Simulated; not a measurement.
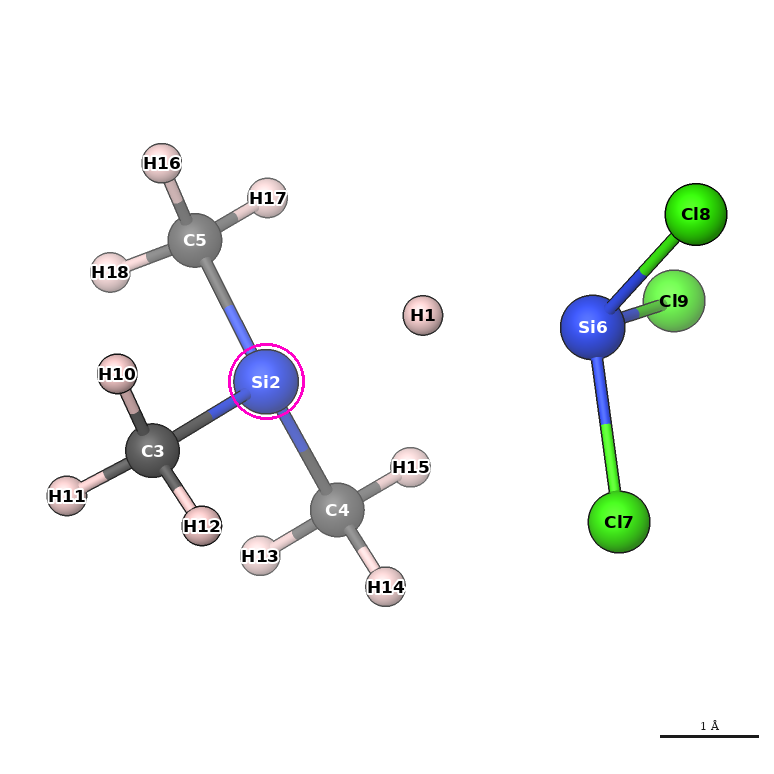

The picture comes from a calculation with the program.

Orthographic view. Atoms fade into the background with distance from the viewer. Charge 0, doublet. Geometry: start.

Name the neighbours of the circled atom.

The circled atom is Si2; it is bonded to C3, C4, C5.

Which atom is nearest the viewer?

Cl8, 2.5 Å in front of the mean position.

Of Si2 and C3, which is nearer the viewer?

C3; the bond to Si2 points away from the viewer, so it looks shorter than its 1.88 Å.

Run time: the PBE0-D4/def2-SVP run behind this (18 atoms in its input) took 4.1 min of wall time on one NVIDIA H100 GPU, with 11 threads of AMD EPYC 7R13. The host was shared, so the time is rough. The program was a development build.
